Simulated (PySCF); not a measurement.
## A study: C3H10Ge, SMILES `C[GeH](C)C`

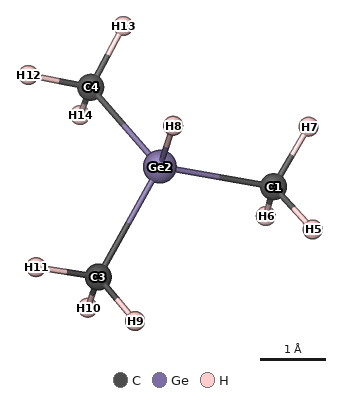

The molecule, with its atoms numbered as below. No frequency check shows the geometry to be a minimum.

Cartesian coordinates (Å):

```
C1       1.8562    0.2552    0.3537
Ge2      0.0000    0.0000   -0.2785
C3      -1.1489    1.4799    0.3539
C4      -0.7070   -1.7350    0.3540
H5       2.2640    1.1987    0.0027
H6       1.8857    0.2598    1.4403
H7       2.5034   -0.5434    0.0023
H8      -0.0028   -0.0009   -1.7956
H9      -0.7810    2.4397    0.0031
H10     -1.1676    1.5031    1.4405
H11     -2.1700    1.3613    0.0030
H12     -1.7223   -1.8963    0.0034
H13     -0.0939   -2.5600    0.0030
H14     -0.7176   -1.7627    1.4406
```

### 1. Bonding charge

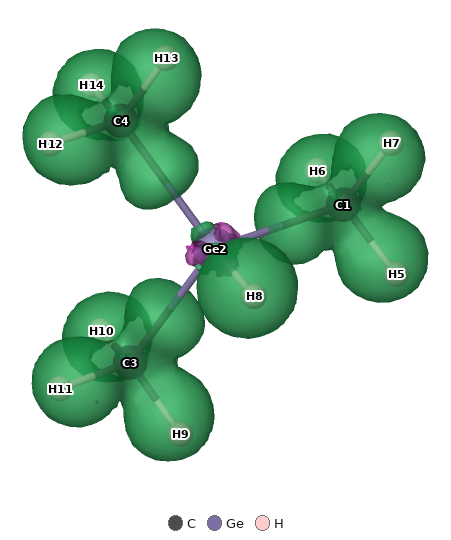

Deformation density (molecule less spherical, spin-averaged free atoms at the same positions), surfaces at ±0.09 e/Å³; green: gain, purple: loss.

Computed with PySCF, B3LYP/def2-SVPD, geometry: GFN2-xTB.

**Describe the bonding that the map shows.**

C3–H9, C4–H12, C1–H5, C3–H11 and 2 more like them: +0.65 e/Å³ at the bond critical point (bond length 1.09 Å). C1–H6, C3–H10 and C4–H14: +0.64 e/Å³ at the bond critical point (bond length 1.09 Å). Ge2–H8: +0.24 e/Å³ at the bond critical point (bond length 1.52 Å). C1–Ge2, Ge2–C3 and Ge2–C4: +0.18 e/Å³ at the bond critical point (bond length 1.98 Å). In all, 2.8 electrons gather in the regions of gain relative to the promolecule.

**Where do the Hirshfeld charges lie?**

The highest Hirshfeld charge is on Ge2 (+0.39 e), the lowest on C1, C3 and C4 (−0.19 e).

```csv
atom,charge (e)
C1,−0.19
Ge2,+0.39
C3,−0.19
C4,−0.19
H5,+0.03
H6,+0.03
H7,+0.03
H8,−0.10
H9,+0.03
H10,+0.03
H11,+0.03
H12,+0.03
H13,+0.03
H14,+0.03
```

### 2. Bond critical points

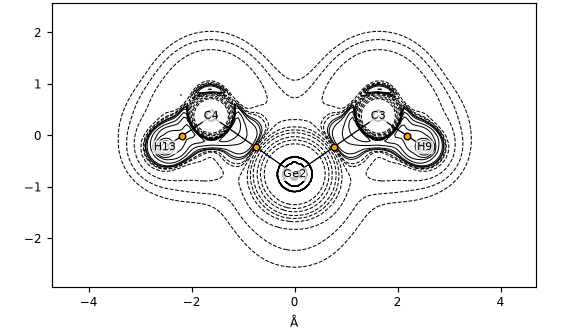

Negative Laplacian of the density (−∇²ρ) in the plane of Ge2, C3, C4, H9 and H13 (solid lines positive, dashed lines negative, contours at ±0.02 to ±8 a.u.), with bond paths and bond critical points (dots).

**Sort the bonds in the plane by the sign of ∇²ρ at their critical points.**

Concentrated (∇²ρ < 0): C3–H9 and C4–H13 (−0.98 a.u.). Depleted (∇²ρ > 0): Ge2–C3 and Ge2–C4 (+0.04 a.u., H = −0.073). A positive Laplacian with clearly negative H marks a strongly polar covalent bond, whose critical point lies close to the core of the less electronegative atom.

**Where along C3–H9 does the critical point lie?**

0.68 Å from C3 and 0.41 Å from H9.

### 3. Local ionisation energy

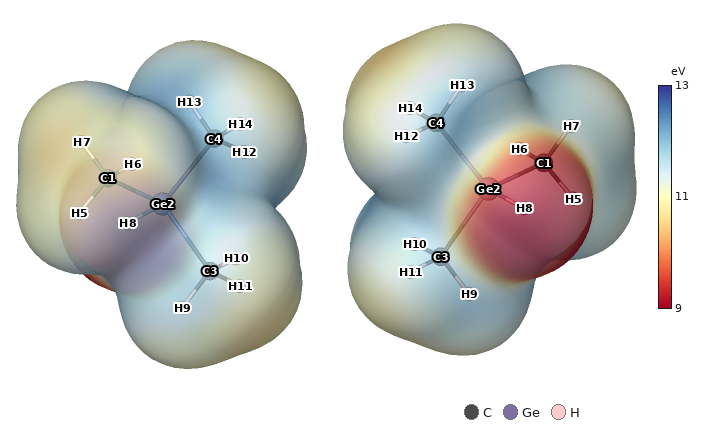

Average local ionisation energy on the surface of electron density 0.001 a.u. (back view left, front view right).

**Locate the minima of the map.**

The lowest value is 9.1 eV, 1.5 Å from H8. Further minima include 10.5 eV, near H13 (1.87 Å), H14 (1.91 Å), H12 (1.92 Å) and C4 (1.99 Å), and at like points elsewhere. For comparison, the highest occupied orbital lies at −8.1 eV.

### 4. In an electric field

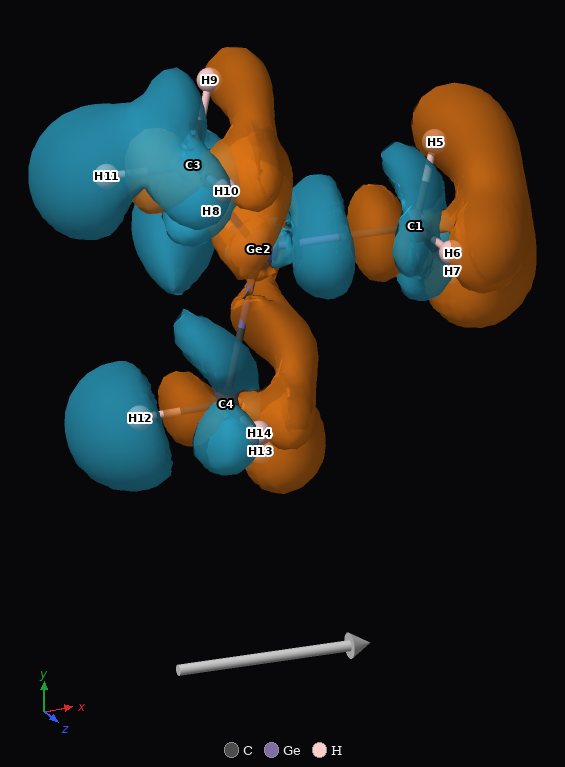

Change of the electron density in a uniform field of 0.21 V/Å along +x (arrow), surfaces at ±0.0015 e/Å³ (light blue: gain, orange: loss).

Method: B3LYP/def2-SVPD; geometry: GFN2-xTB; program: PySCF.

**How large is the response?**

The induced dipole is 0.75 D (along the field); α along this axis, from the fields in both directions, is 74 bohr³ (10.9 Å³).

**Which atoms gain and lose the most charge?**

Electrons gather most on H11 and H12 alike (Hirshfeld charge changes by −0.009 e) and leave H7 most (+0.008 e); 0.066 electrons are displaced in all.

The PySCF runs shown took 27 s and 70 s on 1 thread of Arm Neoverse V2, on a shared host.
